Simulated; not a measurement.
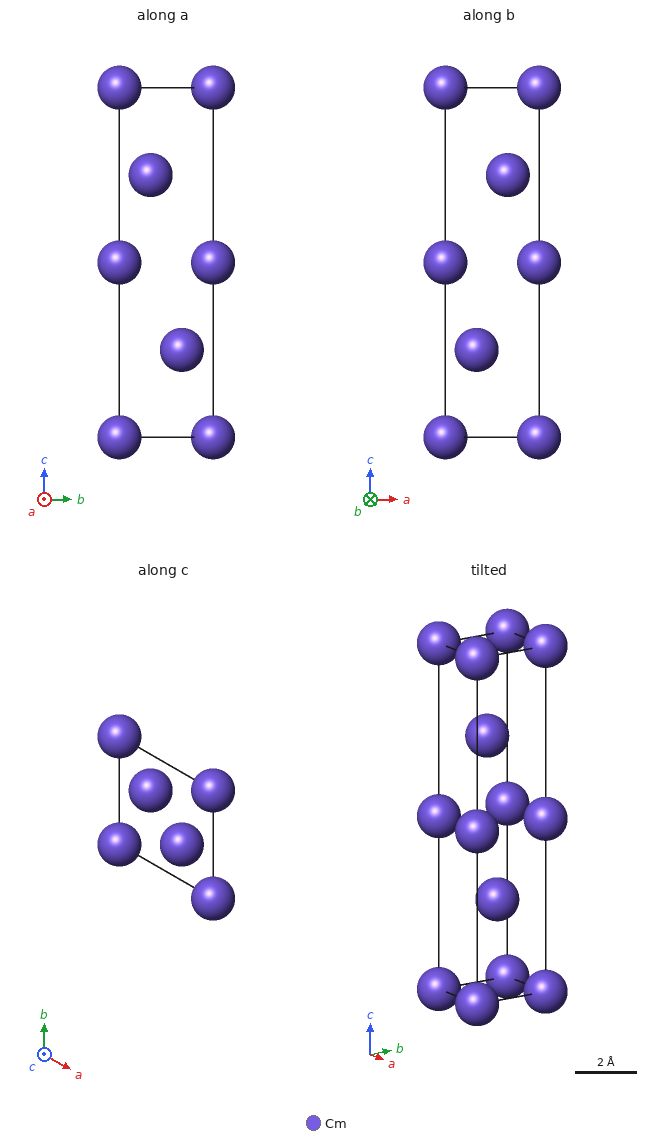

The image is a spheres-only drawing of a crystal, viewed along the a axis, along the b axis, along the c axis and slightly off an axis. The conventional unit cell is drawn as a box.

Lattice parameters: a = 3.5749 Å, b = 3.5749 Å, c = 11.5587 Å, α = 90.000°, β = 90.000°, γ = 120.000°.

Question: Write the structure as a CIF with its space group and independent sites.

Answer:
```cif
data_structure
_symmetry_space_group_name_H-M 'P 63/m m c'
_symmetry_Int_Tables_number 194
_cell_length_a 3.5749
_cell_length_b 3.5749
_cell_length_c 11.5587
_cell_angle_alpha 90.000
_cell_angle_beta 90.000
_cell_angle_gamma 120.000
_cell_volume 127.93
loop_
_atom_site_label
_atom_site_type_symbol
_atom_site_symmetry_multiplicity
_atom_site_Wyckoff_symbol
_atom_site_fract_x
_atom_site_fract_y
_atom_site_fract_z
_atom_site_occupancy
Cm1 Cm 2 a 0.0000 0.0000 0.0000 1
Cm2 Cm 2 c 0.3333 0.6667 0.2500 1
```

The structure was taken from a structure type known for this element. It was relaxed with DFT PBE, scalar-relativistic, plane waves, PAW under a constraint or pressure on the cell, so some stress remains.

A run of the PBE fixed-volume relaxation behind this (4 atoms in its input) took 17 s (wall time) on 8 threads (processor not recorded). The program was a development build.
